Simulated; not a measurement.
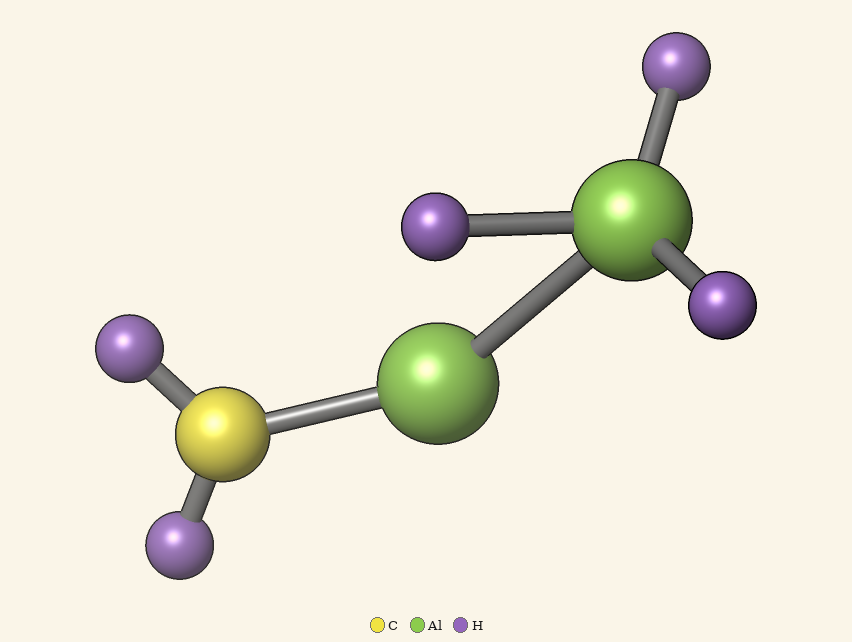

Charge 0, doublet. Computed geometry: PBE-D4/def2-SVP optimisation. No frequency run is at hand to confirm it as a minimum. Method: UKS PBE-D4/def2-SVP.

Question: Estimate the dispersion correction.

Answer: −12.9 kJ/mol.

Question: Give the ⟨S²⟩ of the determinant at this level.

Answer: 0.759.

Question: What is the dipole moment?

Answer: 2.39 D.

Timing: a run of the calculation behind this (8 atoms in its input) needed 27 s of wall time on 2 threads of Arm Neoverse V2. The host was shared, and the program was a development build.
